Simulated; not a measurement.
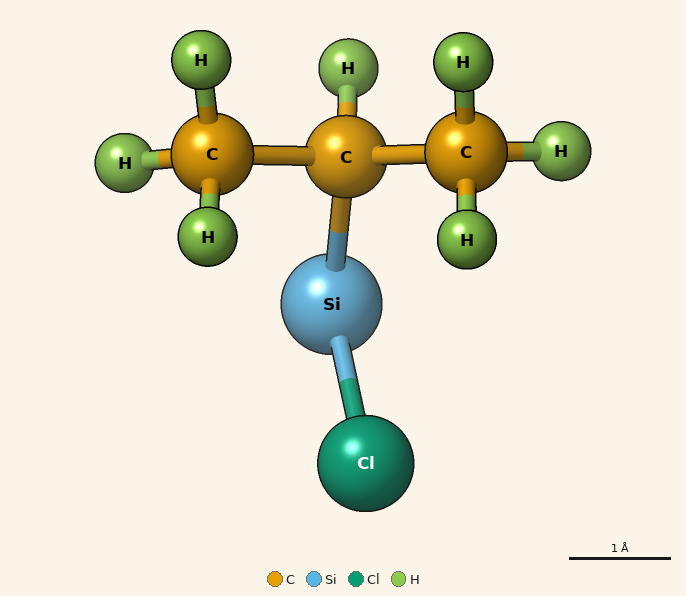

The picture shows the input geometry.

Input file:

```yaml
crystal:
  periodic: [false, false, false]
  atoms:
    - {symbol: C, position_ang: [-0.701189, 0.413059, 1.067641]}
    - {symbol: C, position_ang: [-0.130271, -0.587792, 0.075205]}
    - {symbol: C, position_ang: [1.265577, -0.180557, -0.414320]}
    - {symbol: Si, position_ang: [-1.126535, -0.949310, -1.505786]}
    - {symbol: Cl, position_ang: [-1.541999, 1.007182, -2.127204]}
    - {symbol: H, position_ang: [-0.810585, 1.398075, 0.608453]}
    - {symbol: H, position_ang: [-0.042119, 0.520470, 1.935647]}
    - {symbol: H, position_ang: [-1.683982, 0.109386, 1.438143]}
    - {symbol: H, position_ang: [-0.044045, -1.570249, 0.561702]}
    - {symbol: H, position_ang: [1.977670, -0.173454, 0.416679]}
    - {symbol: H, position_ang: [1.668743, -0.863545, -1.172149]}
    - {symbol: H, position_ang: [1.245837, 0.821638, -0.849710]}
basis:
  gaussian: {orbitals: "6-31G*"}
hamiltonian: {xc: {name: PBE}}
md: {timestep: 0.5 fs, n_steps: 20, ensemble: nvt_langevin, temperature: 1000, initial_velocities: maxwell_boltzmann, friction: 0.01, seed: 892}
```

Command:

```sh
dft run in.yaml --threads 4 --pin off --events-out ev --progress --plain --max-ram 10444MiB
```

What the program printed (its end):

```
mean field -23610.42932942 eV, -867.6672741324 hartree, gradient 3.2e-5 eV, S^2 0.000000; 1 other end points of the search recorded, 0 dependent functions left out
the calculation of the forces begins
reference -23610.42935781 eV, -867.6672751757 hartree; 28, 28 occupied and 69, 69 virtual orbitals, 1238 factors
md step    20: t =    10.00 fs  T =   584.0 K  F+E_penalty+E_count = -23610.42932942 eV  E_kin = 0.905809 eV  (31 SCF iters)
Total energy: -23610.42935781 eV, -867.6672751757 hartree
Atom 0 at    -0.669783     0.465149     1.094574 Å, force     1.533466    -1.010071     0.091834 eV/Å
Atom 1 at    -0.086978    -0.645695     0.193273 Å, force    -0.157270     0.577419    -1.883019 eV/Å
Atom 2 at     1.315392    -0.207790    -0.476921 Å, force    -1.249326    -0.391827     2.282151 eV/Å
Atom 3 at    -1.113358    -0.939438    -1.525774 Å, force     0.568004    -0.823350     0.846228 eV/Å
Atom 4 at    -1.589484     1.002477    -2.121425 Å, force    -0.128911     0.634838    -0.082667 eV/Å
Atom 5 at    -0.702788     1.308763     0.464008 Å, force    -0.701429     1.651480    -0.941926 eV/Å
Atom 6 at    -0.046418     0.825314     1.922352 Å, force     0.605817    -0.432607     0.342122 eV/Å
Atom 7 at    -1.622600     0.251398     1.539480 Å, force    -1.018613    -0.316356     0.038799 eV/Å
Atom 8 at    -0.014798    -1.639432     0.618497 Å, force     0.145411    -0.521097     0.557377 eV/Å
Atom 9 at     1.941770     0.047321     0.370821 Å, force     0.570597     0.159940     0.692620 eV/Å
Atom 10 at     1.926829    -0.904195    -1.033924 Å, force    -0.226869    -0.603649    -0.753793 eV/Å
Atom 11 at     1.142078     0.731110    -0.943506 Å, force     0.059123     1.075280    -1.189725 eV/Å
Dipole moment:     0.243976    -0.098511     0.341484 e Å
```

The run converged.

Timing: the run behind this (12 atoms in its input) took 26 s on 4 threads of Arm Neoverse V1. The host was shared, so the time is rough. The program was a development build.
